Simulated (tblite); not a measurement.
C5H13ClGeO: geometry relaxation (part 1 of 2)

C5H13ClGeO, computed with GFN2-xTB geometry optimisation, gas phase (tblite 0.8.0).

It belongs to a series of runs on one base structure; here: H on Ge replaced by CH2Cl.

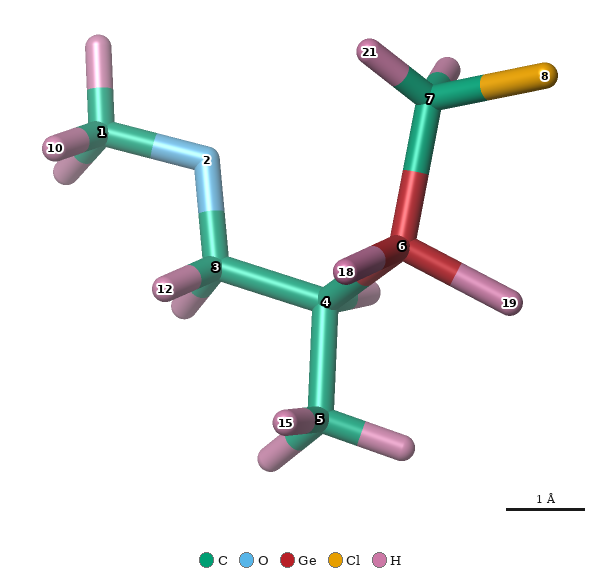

**Figure 1.** The structure as given in the input (stick view, seen at a tilt; atoms are numbered from 1 in the order of the input). Sticks mark near contacts.

### Summary

| quantity | value |
| --- | --- |
| outcome | converged |
| total energy | −758.0552 eV |
| hardware | 1 CPU thread, shared host |
| wall time | 2.6 s |
| peak memory | 0.18 GiB |

### Input file
```
{"job": {"kind": "relax", "xc": "GFN2-xTB", "basis": "xTB"}, "charge": 0, "multiplicity": 1}
C      2.513200     1.516500    -0.311600
O      1.333400     1.036800     0.274400
C      1.138700    -0.318900    -0.046300
C     -0.097300    -0.903300     0.537800
C     -0.140400    -2.371100     0.072200
Ge    -1.780000    -0.174000    -0.040700
C     -2.092700     1.654700     0.498200
Cl    -3.862900     1.872100     0.585700
H      2.629200     2.582300    -0.015600
H      2.510200     1.452500    -1.401100
H      3.408900     0.986900     0.085700
H      1.213500    -0.461700    -1.143600
H      2.010600    -0.855600     0.393800
H      0.015100    -0.930200     1.660500
H     -0.352800    -2.282600    -1.020300
H     -0.988800    -2.852000     0.607400
H      0.821300    -2.869100     0.244600
H     -1.925200    -0.311800    -1.562700
H     -2.894500    -1.046200     0.638000
H     -1.705400     1.908900     1.517100
H     -1.763000     2.382700    -0.264700
```

The first line tells a small driver script what to run in tblite; the rest is the geometry in Å.

Launched with:
```bash
OMP_NUM_THREADS=1 python <driver script> task.json out
```

### The program's output
```
step      E/eV     max force
  0    -757.44441    1.911
  1    -757.61560    0.672
  2    -757.67485    0.473
  3    -757.70580    0.422
  4    -757.73543    0.508
  5    -757.75479    0.349
  6    -757.76755    0.274
  7    -757.77819    0.366
  8    -757.79100    0.338
  9    -757.80323    0.260
 10    -757.81388    0.247
 11    -757.82330    0.263
 12    -757.83287    0.290
 13    -757.84273    0.258
 14    -757.85079    0.185
 15    -757.85704    0.178
 16    -757.86387    0.222
 17    -757.87205    0.240
 18    -757.88006    0.239
 19    -757.88657    0.175
 20    -757.89178    0.181
 21    -757.89726    0.238
 22    -757.90417    0.275
 23    -757.91029    0.200
 24    -757.91407    0.119
 25    -757.91716    0.130
 26    -757.92096    0.205
 27    -757.92550    0.247
 28    -757.93019    0.183
 29    -757.93445    0.132
 30    -757.93835    0.140
 31    -757.94246    0.222
 32    -757.94673    0.205
 33    -757.95040    0.143
 34    -757.95400    0.161
 35    -757.95878    0.239
 36    -757.96493    0.329
 37    -757.97084    0.284
 38    -757.97485    0.126
 39    -757.97728    0.109
 40    -757.97939    0.139
 41    -757.98206    0.175
 42    -757.98485    0.126
 43    -757.98728    0.129
 44    -757.98924    0.104
 45    -757.99077    0.120
 46    -757.99208    0.101
 47    -757.99336    0.105
 48    -757.99480    0.118
 49    -757.99588    0.099
 50    -757.99693    0.079
 51    -757.99794    0.108
 52    -757.99924    0.109
 53    -758.00089    0.095
 54    -758.00288    0.091
 55    -758.00500    0.107
 56    -758.00720    0.140
 57    -758.00958    0.135
 58    -758.01216    0.107
 59    -758.01452    0.099
 60    -758.01615    0.078
 61    -758.01700    0.083
 62    -758.01764    0.057
 63    -758.01821    0.052
 64    -758.01901    0.058
 65    -758.01963    0.072
 66    -758.02050    0.065
 67    -758.02118    0.052
 68    -758.02180    0.055
 69    -758.02245    0.077
 70    -758.02326    0.095
 71    -758.02400    0.079
 72    -758.02453    0.063
 73    -758.02494    0.057
 74    -758.02540    0.068
 75    -758.02600    0.059
 76    -758.02670    0.049
 77    -758.02755    0.057
 78    -758.02875    0.113
 79    -758.03062    0.172
 80    -758.03319    0.183
 81    -758.03574    0.119
 82    -758.03759    0.079
 83    -758.03868    0.076
 84    -758.03925    0.126
 85    -758.04017    0.097
 86    -758.04108    0.053
 87    -758.04184    0.053
 88    -758.04247    0.051
 89    -758.04302    0.050
 90    -758.04351    0.037
 91    -758.04381    0.034
 92    -758.04405    0.031
 93    -758.04428    0.029
 94    -758.04452    0.034
 95    -758.04479    0.038
 96    -758.04513    0.054
 97    -758.04552    0.044
 98    -758.04585    0.037
 99    -758.04609    0.032
100    -758.04631    0.036
101    -758.04659    0.040
102    -758.04689    0.041
103    -758.04713    0.035
104    -758.04733    0.032
105    -758.04754    0.032
106    -758.04787    0.041
107    -758.04830    0.052
108    -758.04875    0.047
109    -758.04917    0.040
110    -758.04966    0.046
111    -758.05024    0.060
112    -758.05088    0.054
113    -758.05141    0.043
114    -758.05181    0.039
115    -758.05212    0.034
116    -758.05242    0.030
117    -758.05263    0.030
118    -758.05277    0.027
119    -758.05287    0.021
120    -758.05295    0.016
121    -758.05302    0.015
122    -758.05307    0.014
123    -758.05313    0.017
124    -758.05322    0.018
125    -758.05334    0.021
126    -758.05344    0.022
127    -758.05352    0.018
128    -758.05358    0.017
129    -758.05363    0.016
130    -758.05369    0.014
131    -758.05375    0.018
132    -758.05380    0.015
133    -758.05385    0.014
134    -758.05388    0.014
135    -758.05391    0.013
136    -758.05394    0.013
137    -758.05397    0.014
138    -758.05402    0.017
139    -758.05407    0.018
140    -758.05413    0.019
141    -758.05419    0.014
142    -758.05425    0.021
143    -758.05432    0.027
144    -758.05439    0.021
145    -758.05445    0.021
146    -758.05450    0.017
147    -758.05457    0.021
148    -758.05465    0.027
149    -758.05475    0.033
150    -758.05485    0.034
151    -758.05493    0.021
152    -758.05499    0.015
153    -758.05502    0.015
154    -758.05506    0.021
155    -758.05509    0.019
156    -758.05511    0.013
157    -758.05513    0.012
158    -758.05514    0.011
159    -758.05515    0.011
160    -758.05516    0.007
```

### Trajectory as extended XYZ (Å, eV, eV/Å), 10 of the 161 frames kept, from step=0 to step=160
```
21
Properties=species:S:1:pos:R:3:forces:R:3 step=0 energy=-757.44441
C     2.5132    1.5165   -0.3116    0.5590   0.8040   0.7630
O     1.3334    1.0368    0.2744   -0.2750   0.2960  -0.3800
C     1.1387   -0.3189   -0.0463    1.4830   0.0800   0.0880
C    -0.0973   -0.9033    0.5378    0.5740  -1.3440   1.2310
C    -0.1404   -2.3711    0.0722   -0.5550   0.4740  -0.2840
Ge   -1.7800   -0.1740   -0.0407   -1.1760  -0.3670  -0.1330
C    -2.0927    1.6547    0.4982   -0.1240   1.2010   0.4600
Cl   -3.8629    1.8721    0.5857   -0.0260   0.0200   0.0060
H     2.6292    2.5823   -0.0156   -0.2420  -0.5780  -0.1900
H     2.5102    1.4525   -1.4011   -0.0940  -0.1120  -0.0770
H     3.4089    0.9869    0.0857   -0.3970   0.0280  -0.2330
H     1.2135   -0.4617   -1.1436   -0.3200   0.0450   0.1840
H     2.0106   -0.8556    0.3938   -0.0730  -0.1370  -0.2330
H     0.0151   -0.9302    1.6605   -0.2100   0.3600  -0.9180
H    -0.3528   -2.2826   -1.0203    0.1810  -0.7700   0.7310
H    -0.9888   -2.8520    0.6074    0.7570  -0.0640  -0.5820
H     0.8213   -2.8691    0.2446   -0.4950  -0.0480  -0.0400
H    -1.9252   -0.3118   -1.5627   -0.0220   0.0370   0.3900
H    -2.8945   -1.0462    0.6380    0.5170   0.4110  -0.4280
H    -1.7054    1.9089    1.5171   -0.1500  -0.0970  -0.9750
H    -1.7630    2.3827   -0.2647    0.0880  -0.2380   0.6200
21
Properties=species:S:1:pos:R:3:forces:R:3 step=18 energy=-757.88006
C     2.4341    1.5757   -0.2754   -0.0760  -0.0600  -0.0240
O     1.2479    0.9806    0.1913   -0.0400   0.0030   0.0290
C     1.2069   -0.3947   -0.1105   -0.0530  -0.0150   0.0020
C    -0.0329   -1.0220    0.4966    0.0160  -0.1070  -0.0600
C    -0.1063   -2.4924    0.0952    0.0120  -0.0610   0.0280
Ge   -1.7316   -0.0843   -0.0371   -0.1520  -0.1480   0.1110
C    -2.1101    1.7949    0.5221   -0.0270   0.0120  -0.0150
Cl   -3.8791    2.0077    0.5554    0.1780  -0.0890  -0.0370
H     2.4348    2.6146    0.0519   -0.0520  -0.0600  -0.0610
H     2.4863    1.5161   -1.3718    0.0190   0.1100   0.0510
H     3.3145    1.0612    0.1343   -0.0350   0.0610   0.0290
H     1.2070   -0.5322   -1.2037   -0.0230  -0.0390  -0.0010
H     2.1052   -0.8913    0.2901    0.0580   0.0020  -0.0120
H     0.0530   -0.9767    1.5842   -0.0020   0.1440   0.0160
H    -0.2583   -2.5876   -0.9810   -0.0050  -0.0320   0.0940
H    -0.9249   -2.9900    0.6145   -0.0370   0.0630  -0.0900
H     0.8169   -3.0145    0.3623   -0.0770   0.1040  -0.0600
H    -1.9602   -0.2004   -1.5309    0.0620   0.0650   0.0770
H    -2.8492   -0.9161    0.5809    0.1380   0.1180  -0.0730
H    -1.7399    2.0361    1.5129    0.0220  -0.0680   0.0750
H    -1.7230    2.5325   -0.1721    0.0760  -0.0030  -0.0790
21
Properties=species:S:1:pos:R:3:forces:R:3 step=36 energy=-757.96493
C     2.2293    1.6533   -0.2647    0.0010   0.0300  -0.0240
O     1.0744    0.9200    0.0528    0.0470   0.0370  -0.0010
C     1.1877   -0.4646   -0.1992   -0.0040   0.0420  -0.0320
C     0.0031   -1.1094    0.4865   -0.0080   0.0420  -0.0320
C    -0.1346   -2.5848    0.1544    0.0030  -0.0010  -0.0210
Ge   -1.6320   -0.0708   -0.0347   -0.1680  -0.2720   0.0790
C    -1.8988    1.7952    0.5600   -0.0770   0.0380   0.0010
Cl   -3.6531    2.0312    0.3973    0.0850   0.1200   0.0000
H     2.0674    2.6717    0.0785   -0.0600   0.0530   0.0180
H     2.4287    1.6675   -1.3427   -0.0610  -0.0650  -0.0310
H     3.1091    1.2418    0.2434   -0.0010  -0.0240   0.0310
H     1.1499   -0.6530   -1.2803    0.0360  -0.0410  -0.0730
H     2.1450   -0.8473    0.1789    0.0500  -0.0270   0.0740
H     0.1363   -0.9903    1.5624    0.0050  -0.0090   0.0710
H    -0.2358   -2.7130   -0.9211   -0.0200  -0.0570  -0.0250
H    -1.0211   -2.9942    0.6362    0.0100   0.0010  -0.0200
H     0.7337   -3.1541    0.4896   -0.0240   0.0770  -0.0100
H    -1.8517   -0.0614   -1.5290    0.0660  -0.0260   0.0360
H    -2.8134   -0.8488    0.5342    0.1250   0.1020  -0.0760
H    -1.6298    2.0124    1.5863   -0.0070  -0.0720   0.1120
H    -1.4033    2.5155   -0.0798    0.0010   0.0520  -0.0760
21
Properties=species:S:1:pos:R:3:forces:R:3 step=53 energy=-758.00089
C     2.1224    1.6984   -0.2948   -0.0210  -0.0150   0.0030
O     1.0043    0.9062    0.0120   -0.0010   0.0120  -0.0490
C     1.1851   -0.4795   -0.1945    0.0030   0.0290   0.0280
C     0.0019   -1.1333    0.4932   -0.0080   0.0070  -0.0250
C    -0.1454   -2.6059    0.1536    0.0050  -0.0290  -0.0130
Ge   -1.6265   -0.0952   -0.0407   -0.0340  -0.0720   0.0490
C    -1.8126    1.7738    0.5897   -0.0630   0.0690   0.0190
Cl   -3.5072    2.2521    0.3527    0.0600  -0.0340  -0.0460
H     1.8681    2.7165   -0.0030    0.0320  -0.0130  -0.0230
H     2.3629    1.6748   -1.3659   -0.0340  -0.0430   0.0480
H     2.9977    1.3607    0.2746    0.0060   0.0510  -0.0340
H     1.1941   -0.7050   -1.2723   -0.0120  -0.0230   0.0540
H     2.1421   -0.8116    0.2330    0.0220   0.0020   0.0170
H     0.1451   -1.0178    1.5703   -0.0220  -0.0390  -0.0040
H    -0.2477   -2.7404   -0.9210   -0.0090   0.0080  -0.0340
H    -1.0358   -3.0088    0.6311   -0.0210  -0.0170   0.0190
H     0.7146   -3.1828    0.4893    0.0470   0.0300   0.0150
H    -1.7388   -0.1098   -1.5422   -0.0400   0.0460   0.0010
H    -2.8400   -0.8390    0.4798    0.0480   0.0380  -0.0520
H    -1.5998    1.9065    1.6460    0.0530  -0.0470   0.0250
H    -1.1935    2.4569    0.0181   -0.0120   0.0370   0.0010
```

Hardware used: one thread of Arm Neoverse N1. The machine was shared with other jobs.
